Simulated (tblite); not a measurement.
# GFN1-xTB (electric field (0.0037, -0.0047, -0.0085) a.u.) run of CH2Cl3Si (SMILES [CH2][Si](Cl)(Cl)Cl)

What is the adiabatic doublet–quartet gap of CH2Cl3Si at GFN1-xTB (electric field (0.0037, -0.0047, -0.0085) a.u.)? The job is set up through a Python script.

Program for the calculation: tblite 0.8.0.

6 further runs of the same task are left out: 6 set aside as unsound or not needed.

## 1. Starting point

CH2Cl3Si: 7 atoms, total charge 0, spin state doublet. SMILES: `[CH2][Si](Cl)(Cl)Cl`. Geometry: relaxed at PBE0-D4/def2-TZVP. The run starts from this shape.

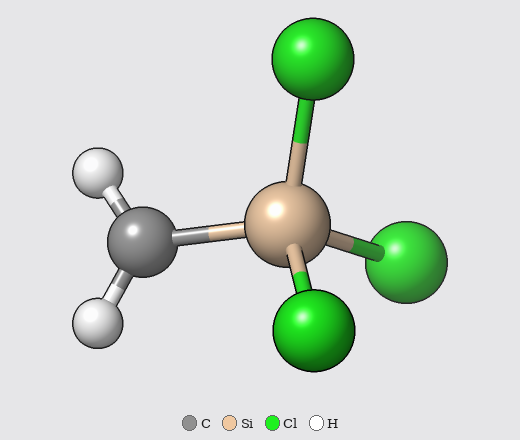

Viewed from a chosen angle; carbon grey, silicon light orange, chlorine green, hydrogen white.

## 2. A structure relaxation at GFN1-xTB (electric field (0.0037, -0.0047, -0.0085) a.u.)

The input, xtb_job.py:

```python
import json
import numpy as np
from tblite.interface import Calculator
from tblite.library import ffi
from scipy.optimize import minimize

symbols = ["C", "Si", "Cl", "Cl", "Cl", "H", "H"]
numbers = np.array([6, 14, 17, 17, 17, 1, 1])
positions = np.array([
    [-0.226900, 0.723200, 0.889000],
    [0.146000, -0.402200, -0.487200],
    [1.325400, -1.931400, 0.156200],
    [-1.559900, -1.206300, -1.264000],
    [1.101300, 0.602800, -1.977500],
    [-0.290500, 0.371000, 1.912600],
    [-0.434000, 1.775000, 0.725100],
]) / 0.5291772

tb = Calculator("GFN1-xTB", numbers, positions, charge=0, uhf=1)
tb.set("verbosity", 0)
tb.set("mixer-damping", 0.1)
tb.add("spin-polarization", 1.0)
tb.add("electric-field", ffi.new("double[3]", [0.0037, -0.0047, -0.0085]))  # atomic units
last, frames, energies, grads = [None], [], [], []

def fun(x):
    tb.update(x.reshape(-1, 3))
    last[0] = tb.singlepoint(last[0])
    return float(last[0].get('energy')), last[0].get('gradient').ravel()

def show(x):
    e, g = fun(x)
    frames.append(x.reshape(-1, 3).tolist())
    energies.append(e)
    grads.append(g.reshape(-1, 3).tolist())
    print(f"{len(energies) - 1:4d} {e:16.9f} {np.abs(g).max():12.3e} {np.linalg.norm(g):12.3e}")

print("step      energy/Eh       max grad     grad norm")
show(positions.ravel())
opt = minimize(fun, positions.ravel(), jac=True, method="CG", callback=show, options={"gtol": 0.001, "maxiter": 500})
print("converged:", opt.success, "-", opt.message)
fun(opt.x)
wfn = last[0]
final = opt.x.reshape(-1, 3)
print("final geometry (angstrom)")
for s, p in zip(symbols, final * 0.529177210903):
    print(f"{s:<2} {p[0]:12.6f} {p[1]:12.6f} {p[2]:12.6f}")
print(f"Energy: {wfn.get('energy') * 27.211386:.8f} eV")
eps = np.atleast_2d(wfn.get("orbital-energies")) * 27.211386
occ = np.atleast_2d(wfn.get("orbital-occupations"))
filled = occ.sum(axis=0) if eps.shape[0] == 1 else occ[0]
homo = np.nonzero(filled > 0.5)[0].max()
print(f"HOMO {eps[0, homo]:.4f} eV")
if homo + 1 < eps.shape[1]:
    print(f"LUMO {eps[0, homo + 1]:.4f} eV, gap {eps[0, homo + 1] - eps[0, homo]:.4f} eV")
mu = wfn.get("dipole") * 2.541746
print(f"Dipole moment: {np.linalg.norm(mu):.4f} D, components " + " ".join(f"{c:.4f}" for c in mu))
q = wfn.get("charges")
print("Charges:", " ".join(f"{s}{i + 1}={c:+.4f}" for i, (s, c) in enumerate(zip(symbols, q))))
out = {k: np.asarray(wfn.get(k)).tolist() for k in ("energy", "gradient", "charges", "dipole", "orbital-energies", "orbital-occupations")}
out.update(symbols=symbols, positions=(positions * 0.529177210903).tolist(), final=final.tolist(), frames=frames, step_energies=energies, grads=grads, success=bool(opt.success))
json.dump(out, open("results.json", "w"))
```

Run with:

```bash
python xtb_job.py
```

The log of the run:

```text
step      energy/Eh       max grad     grad norm
   0    -17.938159070    3.821e-02    5.308e-02
   1    -17.941605201    1.495e-02    2.627e-02
   2    -17.942724159    8.479e-03    1.733e-02
   3    -17.943442939    2.881e-03    6.462e-03
   4    -17.943528265    2.671e-03    5.238e-03
   5    -17.943583073    2.282e-03    4.344e-03
   6    -17.943623717    1.707e-03    3.924e-03
   7    -17.943661680    1.831e-03    2.739e-03
   8    -17.943668888    4.880e-04    8.159e-04
converged: True - Optimization terminated successfully.
final geometry (angstrom)
C     -0.234143     0.696585     0.860891
Si     0.185464    -0.459472    -0.579284
Cl     1.323917    -1.925453     0.210346
Cl    -1.599463    -1.183192    -1.218131
Cl     1.110034     0.649672    -1.969230
H     -0.291632     0.395495     1.903915
H     -0.432776     1.758464     0.745693
Energy: -488.27210038 eV
HOMO -10.8340 eV
LUMO -3.8180 eV, gap 7.0160 eV
Dipole moment: 1.5447 D, components 0.7735 -0.2559 -1.3124
Charges: C1=-0.1523 Si2=+0.3564 Cl3=-0.0909 Cl4=-0.0956 Cl5=-0.0600 H6=+0.0192 H7=+0.0232
```

It took 0.69 s on 1 thread of Arm Neoverse V1, shared host.

The path in brief:

```
step  energy from the first frame kept (eV)  largest force (eV/Å)
   0                                 0.0000                2.4784
   1                                -0.0938                1.0028
   2                                -0.1242                0.4877
   3                                -0.1438                0.1746
   4                                -0.1461                0.1631
   5                                -0.1476                0.1239
   6                                -0.1487                0.1013
   7                                -0.1497                0.0995
   8                                -0.1499                0.0254
```

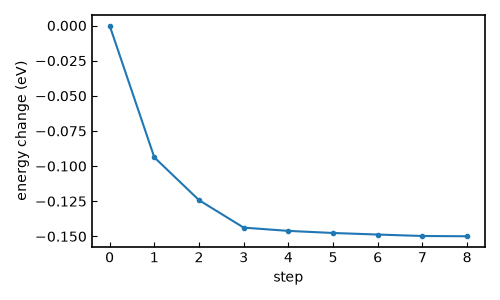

Energy along the run.

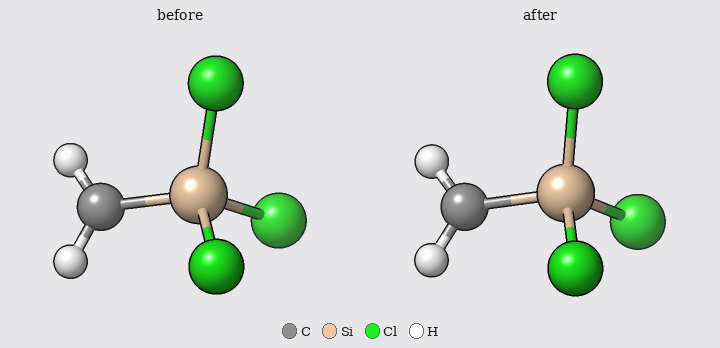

Before and after, at one scale.

After the run. Bond lengths: C1–Si2 1.894 Å, Si2–Cl3 2.017 Å, Si2–Cl4 2.029 Å, Si2–Cl5 2.004 Å, C1–H6 1.087 Å, C1–H7 1.086 Å. Angles: C1–Si2–Cl3 105.7°, C1–Si2–Cl4 105.2°, C1–Si2–Cl5 107.0°, Cl3–Si2–Cl4 111.1°, Cl3–Si2–Cl5 114.4°, Cl4–Si2–Cl5 112.6°, Si2–C1–H6 124.9°, Si2–C1–H7 123.8°, H6–C1–H7 111.3°.

## 3. The quartet, same level

The input, calc.py:

```python
"""GFN1-xTB geometry optimisation"""
import json
import numpy as np
from tblite.interface import Calculator
from tblite.library import ffi
from scipy.optimize import minimize

symbols = ["C", "Si", "Cl", "Cl", "Cl", "H", "H"]
numbers = np.array([6, 14, 17, 17, 17, 1, 1])
positions = np.array([
    [-0.226900, 0.723200, 0.889000],
    [0.146000, -0.402200, -0.487200],
    [1.325400, -1.931400, 0.156200],
    [-1.559900, -1.206300, -1.264000],
    [1.101300, 0.602800, -1.977500],
    [-0.290500, 0.371000, 1.912600],
    [-0.434000, 1.775000, 0.725100],
]) / 0.5291772

xtb = Calculator("GFN1-xTB", numbers, positions, charge=0, uhf=3)
xtb.set("verbosity", 0)
xtb.set("mixer-damping", 0.1)
xtb.add("spin-polarization", 1.0)
xtb.add("electric-field", ffi.new("double[3]", [0.0037, -0.0047, -0.0085]))  # atomic units
last, frames, energies, grads = [None], [], [], []

def fun(x):
    xtb.update(x.reshape(-1, 3))
    last[0] = xtb.singlepoint(last[0])
    return float(last[0].get('energy')), last[0].get('gradient').ravel()

def show(x):
    e, g = fun(x)
    frames.append(x.reshape(-1, 3).tolist())
    energies.append(e)
    grads.append(g.reshape(-1, 3).tolist())
    print(f"{len(energies) - 1:4d} {e:16.9f} {np.abs(g).max():12.3e} {np.linalg.norm(g):12.3e}")

print("step      energy/Eh       max grad     grad norm")
show(positions.ravel())
opt = minimize(fun, positions.ravel(), jac=True, method="CG", callback=show, options={"gtol": 0.001, "maxiter": 500})
print("converged:", opt.success, "-", opt.message)
fun(opt.x)
result = last[0]
final = opt.x.reshape(-1, 3)
print("final geometry (angstrom)")
for s, p in zip(symbols, final * 0.529177210903):
    print(f"{s:<2} {p[0]:12.6f} {p[1]:12.6f} {p[2]:12.6f}")
print(f"Total energy: {result.get('energy'):.8f} Eh")
eps = np.atleast_2d(result.get("orbital-energies")) * 27.211386
occ = np.atleast_2d(result.get("orbital-occupations"))
filled = occ.sum(axis=0) if eps.shape[0] == 1 else occ[0]
homo = np.nonzero(filled > 0.5)[0].max()
print("  MO   occupation   energy/eV")
for i in range(max(0, homo - 4), min(eps.shape[1], homo + 5)):
    print(f"{i + 1:4d} {filled[i]:10.4f} {eps[0, i]:12.4f}")
mu = result.get("dipole") * 2.541746
print(f"dipole: {np.linalg.norm(mu):.4f} D, components " + " ".join(f"{c:.4f}" for c in mu))
q = result.get("charges")
print("Charges:", " ".join(f"{s}{i + 1}={c:+.4f}" for i, (s, c) in enumerate(zip(symbols, q))))
out = {k: np.asarray(result.get(k)).tolist() for k in ("energy", "gradient", "charges", "dipole", "orbital-energies", "orbital-occupations")}
out.update(symbols=symbols, positions=(positions * 0.529177210903).tolist(), final=final.tolist(), frames=frames, step_energies=energies, grads=grads, success=bool(opt.success))
json.dump(out, open("results.json", "w"))
```

Run with:

```bash
python calc.py
```

The log of the run:

```text
step      energy/Eh       max grad     grad norm
   0    -17.641897158    3.125e-02    7.395e-02
   1    -17.674899261    1.297e-01    1.949e-01
   2    -17.715681366    2.927e-02    7.657e-02
   3    -17.732164323    3.084e-02    6.177e-02
   4    -17.739274442    4.839e-02    7.070e-02
   5    -17.743287046    2.813e-02    6.362e-02
   6    -17.749383955    4.646e-02    7.710e-02
   7    -17.757092117    2.372e-02    4.850e-02
   8    -17.763424947    1.900e-02    3.857e-02
   9    -17.765284235    1.569e-02    3.486e-02
  10    -17.767851803    1.229e-02    2.826e-02
  11    -17.769215559    1.321e-02    2.828e-02
  12    -17.770437899    1.184e-02    2.465e-02
  13    -17.771466400    9.289e-03    1.772e-02
  14    -17.773115779    1.085e-02    2.154e-02
  15    -17.773879151    6.708e-03    1.551e-02
  16    -17.774160833    4.645e-03    1.095e-02
  17    -17.774382951    3.294e-03    6.554e-03
  18    -17.774613489    6.773e-03    1.025e-02
  19    -17.774929605    5.020e-03    1.110e-02
  20    -17.775130714    3.657e-03    8.734e-03
  21    -17.775286794    5.869e-03    8.405e-03
  22    -17.775426192    3.689e-03    7.287e-03
  23    -17.775483367    2.745e-03    5.569e-03
  24    -17.775558156    2.328e-03    4.213e-03
  25    -17.775606869    3.312e-03    5.911e-03
  26    -17.775677997    2.839e-03    5.795e-03
  27    -17.775770369    3.196e-03    6.078e-03
  28    -17.775892063    3.967e-03    6.132e-03
  29    -17.775939164    1.579e-03    3.572e-03
  30    -17.775971401    2.662e-03    5.247e-03
  31    -17.776035184    4.678e-03    8.423e-03
  32    -17.776197761    3.655e-03    6.785e-03
  33    -17.776385139    1.007e-02    1.376e-02
  34    -17.776475236    7.547e-03    1.202e-02
  35    -17.776613716    2.322e-03    5.206e-03
  36    -17.776638725    1.598e-03    3.256e-03
  37    -17.776760465    3.464e-03    6.304e-03
  38    -17.776855911    4.225e-03    7.158e-03
  39    -17.776926937    2.747e-03    6.067e-03
  40    -17.777204604    5.238e-03    9.430e-03
  41    -17.777431024    8.239e-03    1.485e-02
  42    -17.777804099    7.654e-03    1.555e-02
  43    -17.778031572    5.202e-03    8.774e-03
  44    -17.778167779    5.245e-03    8.635e-03
  45    -17.778555657    7.818e-03    1.220e-02
  46    -17.778690962    4.932e-03    7.450e-03
  47    -17.778821771    3.422e-03    6.021e-03
  48    -17.778938522    5.336e-03    8.123e-03
  49    -17.779071127    4.190e-03    6.662e-03
  50    -17.779157339    4.477e-03    8.419e-03
  51    -17.779236663    3.150e-03    5.913e-03
  52    -17.779300631    3.978e-03    5.751e-03
  53    -17.779474496    2.564e-03    6.439e-03
  54    -17.779560506    4.468e-03    6.739e-03
  55    -17.779604933    1.456e-03    2.614e-03
  56    -17.779666859    2.382e-03    4.793e-03
  57    -17.779717076    1.574e-03    2.678e-03
  58    -17.779735098    2.091e-03    3.661e-03
  59    -17.779772256    2.037e-03    3.908e-03
  60    -17.779820569    1.472e-03    3.170e-03
  61    -17.779838817    9.667e-04    1.438e-03
converged: True - Optimization terminated successfully.
final geometry (angstrom)
C     -0.494211     1.512879     1.745996
Si     0.305557    -0.996564    -0.736500
Cl     1.489259    -2.593561    -0.377722
Cl    -1.566345    -1.551669    -1.326570
Cl     1.117601     0.368823    -1.989996
H     -0.238803     0.638417     1.136496
H     -0.551658     2.553774     1.502495
Total energy: -17.77983882 Eh
  MO   occupation   energy/eV
  13     1.0000     -12.1920
  14     1.0000     -12.0398
  15     1.0000     -12.0129
  16     1.0000     -11.7918
  17     1.0000      -8.6075
  18     0.0000      -3.6617
  19     0.0000      -3.5708
  20     0.0000      -3.5042
  21     0.0000      -3.3279
dipole: 2.6440 D, components 1.3289 -1.0186 -2.0462
Charges: C1=-0.1248 Si2=+0.3054 Cl3=-0.0630 Cl4=-0.1088 Cl5=-0.0703 H6=+0.0255 H7=+0.0360
```

Run time: 1.7 s. Hardware: 1 thread of Arm Neoverse V1, shared host.

The path in brief:

```
step  energy from the first frame kept (eV)  largest force (eV/Å)
   0                                 0.0000                2.2798
   3                                -2.4563                2.0372
   6                                -2.9249                2.8016
   9                                -3.3575                1.0680
  12                                -3.4978                0.7535
  15                                -3.5914                0.4520
  18                                -3.6114                0.3718
  21                                -3.6297                0.3096
  24                                -3.6371                0.1299
  27                                -3.6429                0.2032
  30                                -3.6483                0.1625
  33                                -3.6596                0.5194
  36                                -3.6665                0.0929
  39                                -3.6743                0.1657
  42                                -3.6982                0.5472
  45                                -3.7187                0.4100
  48                                -3.7291                0.2812
  51                                -3.7372                0.2002
  54                                -3.7460                0.2426
  57                                -3.7503                0.0915
  60                                -3.7531                0.0901
  61                                -3.7536                0.0499
```

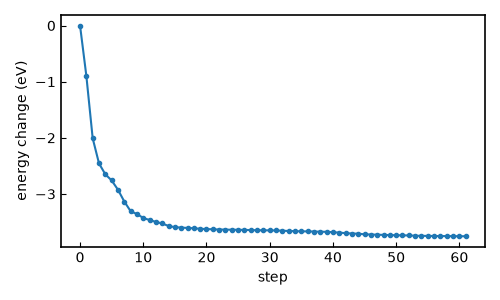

Energy along the run.

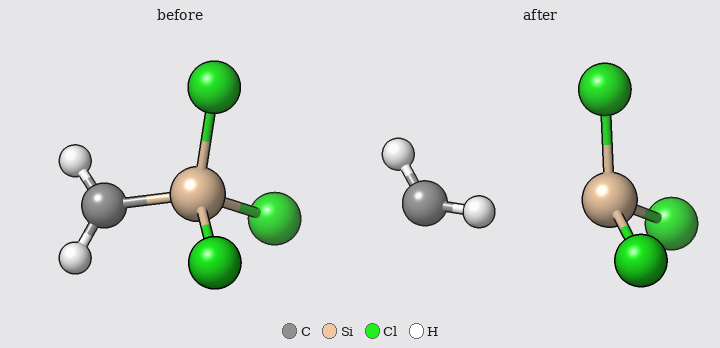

Before and after, at one scale.

After the run. Bond lengths: Si2–Cl3 2.020 Å, Si2–Cl4 2.040 Å, Si2–Cl5 2.024 Å, C1–H6 1.096 Å, C1–H7 1.071 Å. Angles: Cl3–Si2–Cl4 112.0°, Cl3–Si2–Cl5 114.1°, Cl4–Si2–Cl5 111.9°, H6–C1–H7 131.4°.

## 4. Summary of results

At GFN1-xTB (electric field (0.0037, -0.0047, -0.0085) a.u.):

| quantity | value |
| --- | --- |
| doublet: total energy at the end | -17.94367 Eh |
| doublet: dipole moment | 1.54 D |
| quartet: total energy at the end | -17.77984 Eh |
| quartet: dipole moment | 2.64 D |
| adiabatic energy of the quartet above the doublet (no zero-point term) | 4.458 eV |

**Reading.** The adiabatic energy of the quartet above the doublet (no zero-point term) is 4.46 eV (430 kJ/mol). The second species lost a bond as it relaxed, so this leads to another structure. The optimisation (doublet) took 8 steps and changed the energy by -0.150 eV. The optimisation (quartet) took 61 steps and changed the energy by -3.754 eV. Bonds broke or formed on the way.
